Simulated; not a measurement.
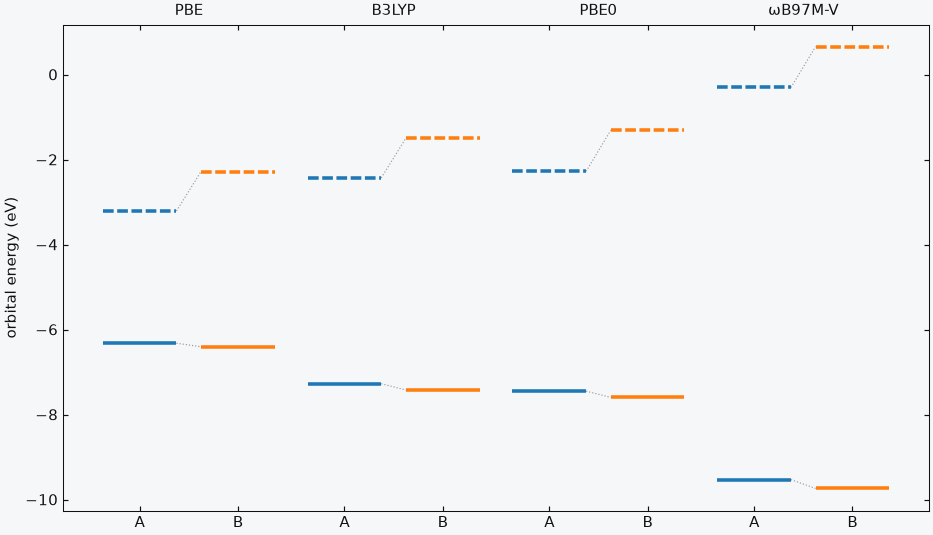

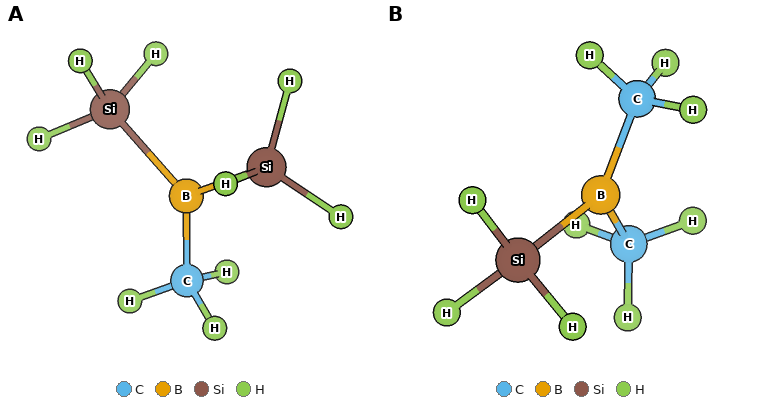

One change: A, CH₉BSi₂ (SMILES CB([SiH3])[SiH3]), becomes B, C₂H₉BSi (SMILES CB(C)[SiH3]). SiH₃ on B is replaced by CH₃. HOMO (solid) and LUMO (dashed) computed in def2-TZVPP at PBE0-D4/def2-TZVP geometries, both minima by their frequencies, gas phase. Empty levels above zero depend strongly on the basis.

**What does the change do to HOMO and LUMO?**

PBE: the HOMO falls by 0.08 eV, the LUMO rises by 0.93 eV, and the separation goes from 3.11 to 4.12 eV. B3LYP: the HOMO falls by 0.15 eV, the LUMO rises by 0.93 eV, and the separation goes from 4.84 to 5.93 eV. PBE0: the HOMO falls by 0.15 eV, the LUMO rises by 0.96 eV, and the separation goes from 5.17 to 6.28 eV. ωB97M-V: the HOMO falls by 0.21 eV, the LUMO rises by 0.96 eV, and the separation goes from 9.23 to 10.39 eV.

**Do the functionals agree on the effect?**

They agree on the direction for both levels; the HOMO shift lies between −0.21 and −0.08 eV and the LUMO shift between 0.93 and 0.96 eV, while the separations themselves differ by up to 6.3 eV between functionals.
